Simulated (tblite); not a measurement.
Geometry relaxation, with input and output: C$_{9}$H$_{30}$Al$_{10}$O$_{21}$

C$_{9}$H$_{30}$Al$_{10}$O$_{21}$, computed with GFN2-xTB geometry optimisation, gas phase (tblite 0.8.0).

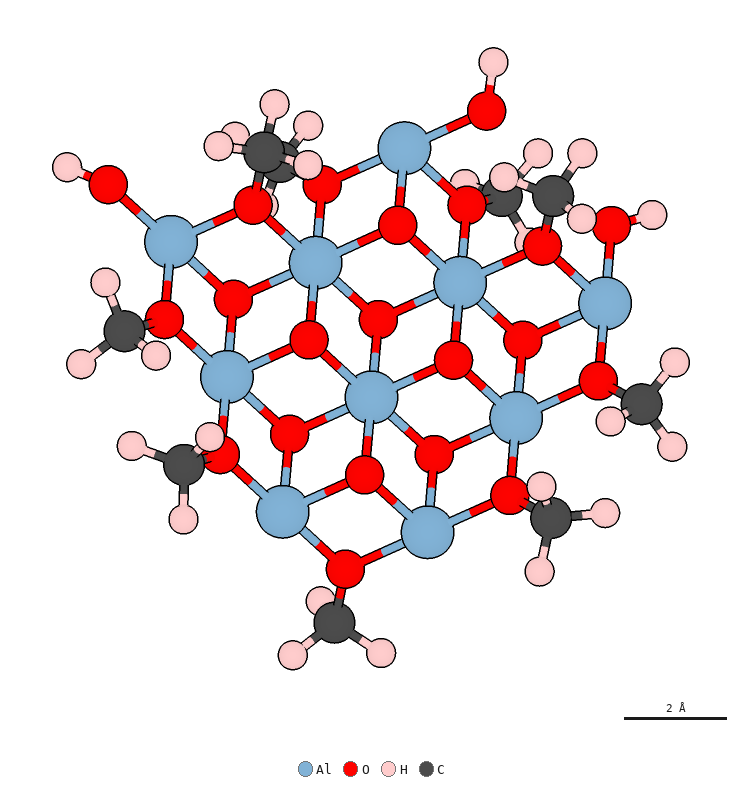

Fig. 1: The input geometry (ball-and-stick view, seen at a tilt). Sticks mark near contacts. Bond lengths as drawn: Al–O 1.92 to 1.93 Å, C–H 1.10 to 1.12 Å, C–O 1.41 to 1.43 Å and H–O 0.97 to 0.98 Å.

## Input file
```
{"job": {"kind": "relax", "xc": "GFN2-xTB", "basis": "xTB"}, "charge": 0, "multiplicity": 1}
Al    -1.720600    -0.674800    -0.431000
Al    -3.180700    -3.180400    -0.444700
Al    -3.168500     1.837200    -0.418800
Al     4.073700    -0.672400    -0.441600
Al     1.173400    -0.676000    -0.428300
Al     2.619500    -3.187700    -0.445400
Al    -0.277200    -3.183900    -0.441700
Al     1.180500     4.350800    -0.414400
Al     2.629000     1.833800    -0.423800
Al    -0.276600     1.836600    -0.420300
O     -3.177700     0.167200    -1.377600
O     -1.729600    -2.346000    -1.385100
O     -1.727100     0.998800     0.531300
O     -3.173200    -1.513000     0.516000
O     -0.278000     0.171600    -1.377500
O     -0.277200    -1.513700     0.523000
O     -1.727100    -4.022800     0.509900
O     -4.628600    -4.026000     0.509200
O     -1.724500     2.680700    -1.366000
O     -3.168800     3.511700     0.538300
O      2.621700     0.168800    -1.378600
O      4.071200    -2.346000    -1.391800
O      4.079900     0.998500     0.528100
O      2.620800    -1.520700     0.512000
O      1.172600    -2.343200    -1.386700
O      1.170200     0.995300     0.526700
O      1.174100    -4.024400     0.506100
O     -0.274400     5.188700    -1.360700
O      1.176700     2.677000    -1.372300
O      2.628500     3.507700     0.534600
O     -0.268700     3.509300     0.532500
H     -3.997500     3.977200     0.790900
H     -0.197500     6.075800    -1.771800
H     -5.287700    -4.594400     0.070800
C      4.895000    -2.817700    -2.452500
H      5.201500    -3.862700    -2.243300
H      5.794700    -2.178400    -2.535300
H      4.327700    -2.781500    -3.404700
C     -1.730300    -4.988000     1.555700
H     -0.989300    -4.693800     2.325200
H     -1.475900    -5.984300     1.147900
H     -2.733800    -5.028300     2.021200
C     -1.719200     3.542300    -2.500700
H     -2.277600     3.061000    -3.330300
H     -0.682600     3.736800    -2.811800
H     -2.215400     4.501800    -2.232800
C      4.882400     1.447600     1.600300
H      5.179700     2.502900     1.424900
H      5.788800     0.813400     1.677800
H      4.304300     1.381500     2.547600
C      1.177000    -4.920000     1.619800
H      0.928900    -4.350300     2.538600
H      2.185900    -5.362900     1.725800
H      0.427600    -5.717600     1.449000
C     -1.025800     3.941100     1.657800
H     -1.617100     4.843100     1.381500
H     -0.331500     4.187100     2.487500
H     -1.710700     3.139000     1.974600
C     -3.990300    -0.297900    -2.437200
H     -3.362400    -0.834000    -3.180400
H     -4.486400     0.566800    -2.933200
H     -4.759800    -0.985600    -2.043900
C     -3.983800    -1.046600     1.589000
H     -3.371800    -0.426200     2.276700
H     -4.395300    -1.911100     2.143500
H     -4.821600    -0.432500     1.184400
C      3.459000     3.990000     1.578300
H      3.601700     3.185300     2.340400
H      2.971500     4.859600     2.053200
H      4.438400     4.282700     1.171000
```

The first line tells a small driver script what to run in tblite; the rest is the geometry in Å.

Launched with:
```bash
OMP_NUM_THREADS=8 python <driver script> task.json out
```

## Log
```
step      E/eV     max force
  0   -3599.99816    5.824
  1   -3603.93713    4.695
  2   -3609.32277    2.152
  3   -3610.21477    1.984
  4   -3611.58707    1.615
  5   -3612.03897    1.159
  6   -3612.41739    0.939
  7   -3612.69736    1.007
  8   -3613.01518    1.005
  9   -3613.28558    0.858
 10   -3613.48671    0.780
 11   -3613.66173    0.680
 12   -3613.78895    0.760
 13   -3613.90110    0.551
 14   -3613.99156    0.440
 15   -3614.06548    0.430
 16   -3614.12190    0.446
 17   -3614.17910    0.482
 18   -3614.23515    0.475
 19   -3614.28788    0.373
 20   -3614.32776    0.407
 21   -3614.35678    0.349
 22   -3614.38289    0.224
 23   -3614.40321    0.287
 24   -3614.42043    0.257
 25   -3614.43808    0.243
 26   -3614.45896    0.225
 27   -3614.48175    0.241
 28   -3614.50496    0.266
 29   -3614.52926    0.279
 30   -3614.55430    0.314
 31   -3614.58103    0.285
 32   -3614.60590    0.208
 33   -3614.62711    0.258
 34   -3614.64539    0.251
 35   -3614.66225    0.522
 36   -3614.67949    0.326
 37   -3614.69992    0.292
 38   -3614.72365    0.292
 39   -3614.73725    0.301
 40   -3614.75646    0.242
 41   -3614.77358    0.261
 42   -3614.78534    0.339
 43   -3614.79843    0.360
 44   -3614.81025    0.375
 45   -3614.82372    0.323
 46   -3614.83431    0.320
 47   -3614.84547    0.211
 48   -3614.85426    0.529
 49   -3614.86578    0.227
 50   -3614.87600    0.185
 51   -3614.88991    0.242
 52   -3614.89698    0.166
 53   -3614.90647    0.366
 54   -3614.91705    0.162
 55   -3614.92794    0.200
 56   -3614.94124    0.171
 57   -3614.95242    0.326
 58   -3614.96865    0.296
 59   -3614.98114    0.703
 60   -3615.00540    0.405
 61   -3615.03415    0.288
 62   -3615.05914    0.327
 63   -3615.09038    0.302
 64   -3615.10245    1.049
 65   -3615.12952    0.447
 66   -3615.16325    0.236
 67   -3615.19779    0.208
 68   -3615.25343    0.362
 69   -3615.28174    0.348
 70   -3615.31777    0.286
 71   -3615.35578    0.294
 72   -3615.38793    0.275
 73   -3615.42073    0.293
 74   -3615.46102    0.303
 75   -3615.50500    0.279
 76   -3615.55011    0.397
 77   -3615.57901    0.414
 78   -3615.62426    0.481
 79   -3615.66025    0.402
 80   -3615.69388    0.247
 81   -3615.72278    0.294
 82   -3615.75147    0.233
 83   -3615.77922    0.246
 84   -3615.80791    0.237
 85   -3615.83691    0.249
 86   -3615.86411    0.249
 87   -3615.88807    0.224
 88   -3615.90802    0.233
 89   -3615.92818    0.255
 90   -3615.94633    0.206
 91   -3615.96443    0.145
 92   -3615.97400    0.144
 93   -3615.98697    0.151
 94   -3615.99766    0.158
 95   -3616.00660    0.138
 96   -3616.01406    0.155
 97   -3616.02201    0.136
 98   -3616.03209    0.179
 99   -3616.04122    0.159
100   -3616.04960    0.134
101   -3616.05696    0.125
102   -3616.06480    0.161
103   -3616.07286    0.138
104   -3616.08086    0.138
105   -3616.08815    0.199
106   -3616.09488    0.108
107   -3616.10122    0.201
108   -3616.10755    0.111
109   -3616.11324    0.116
110   -3616.11823    0.102
111   -3616.12267    0.128
112   -3616.12716    0.123
113   -3616.13152    0.141
114   -3616.13633    0.093
115   -3616.14065    0.106
116   -3616.14487    0.104
117   -3616.14886    0.116
118   -3616.15319    0.086
119   -3616.15785    0.155
120   -3616.16342    0.159
121   -3616.16891    0.188
122   -3616.17542    0.231
123   -3616.18190    0.211
124   -3616.18956    0.134
125   -3616.19454    0.157
126   -3616.20026    0.113
127   -3616.20566    0.113
128   -3616.21110    0.133
129   -3616.21704    0.157
130   -3616.22303    0.123
131   -3616.23001    0.127
132   -3616.23618    0.135
133   -3616.24298    0.141
134   -3616.24836    0.225
135   -3616.25283    0.201
136   -3616.25648    0.189
137   -3616.26037    0.113
138   -3616.26501    0.097
139   -3616.26852    0.100
140   -3616.27245    0.096
141   -3616.27618    0.088
142   -3616.28000    0.102
143   -3616.28344    0.093
144   -3616.28648    0.100
145   -3616.28974    0.096
146   -3616.29379    0.079
147   -3616.29734    0.083
148   -3616.30093    0.074
149   -3616.30419    0.070
150   -3616.30683    0.092
151   -3616.30916    0.086
152   -3616.31184    0.082
153   -3616.31477    0.076
154   -3616.31741    0.066
155   -3616.31982    0.069
156   -3616.32264    0.072
157   -3616.32535    0.074
158   -3616.32813    0.073
159   -3616.33099    0.076
160   -3616.33432    0.089
161   -3616.33766    0.118
162   -3616.33960    0.159
163   -3616.34336    0.078
164   -3616.34580    0.072
165   -3616.34838    0.070
166   -3616.35031    0.077
167   -3616.35239    0.064
168   -3616.35437    0.065
169   -3616.35675    0.055
170   -3616.35925    0.065
171   -3616.36194    0.082
172   -3616.36429    0.070
173   -3616.36623    0.062
174   -3616.36801    0.060
175   -3616.36977    0.056
176   -3616.37160    0.061
177   -3616.37336    0.069
178   -3616.37510    0.061
179   -3616.37680    0.074
180   -3616.37885    0.075
181   -3616.38101    0.069
182   -3616.38327    0.085
183   -3616.38529    0.099
184   -3616.38733    0.064
185   -3616.38937    0.074
186   -3616.39168    0.072
187   -3616.39406    0.090
188   -3616.39634    0.111
189   -3616.39910    0.095
190   -3616.40229    0.080
191   -3616.40621    0.095
192   -3616.40871    0.097
193   -3616.41164    0.094
194   -3616.41404    0.083
195   -3616.41662    0.079
196   -3616.41915    0.080
197   -3616.42169    0.082
198   -3616.42395    0.076
199   -3616.42575    0.069
200   -3616.42724    0.083
201   -3616.42884    0.059
202   -3616.43066    0.056
203   -3616.43179    0.049
204   -3616.43320    0.051
205   -3616.43426    0.049
206   -3616.43558    0.059
207   -3616.43702    0.064
208   -3616.43860    0.057
209   -3616.44004    0.057
210   -3616.44133    0.053
211   -3616.44251    0.045
212   -3616.44359    0.044
213   -3616.44445    0.068
214   -3616.44523    0.046
215   -3616.44603    0.043
216   -3616.44715    0.044
217   -3616.44806    0.056
218   -3616.44910    0.040
219   -3616.45002    0.041
220   -3616.45082    0.037
221   -3616.45144    0.034
222   -3616.45195    0.032
223   -3616.45246    0.029
224   -3616.45300    0.031
225   -3616.45351    0.033
226   -3616.45397    0.036
227   -3616.45440    0.037
228   -3616.45482    0.032
229   -3616.45524    0.035
230   -3616.45565    0.031
231   -3616.45603    0.026
232   -3616.45634    0.025
233   -3616.45662    0.022
234   -3616.45687    0.026
235   -3616.45707    0.030
236   -3616.45728    0.023
237   -3616.45749    0.020
```

## Results in brief

| quantity | value |
| --- | --- |
| outcome | converged |
| total energy | −3616.4575 eV |
| HOMO | −10.22 eV |
| LUMO | −6.24 eV |
| point group | C1 |
| dipole moment | 6.61 D |
| hardware | 8 CPU threads, shared host |
| wall time | 90 s (CPU time 1.9 min) |
| peak memory | 0.13 GiB |

## Remarks

The bonding changed during the run.

Hardware used: 8 threads of Intel Xeon 6975P-C. The machine was shared with other jobs.
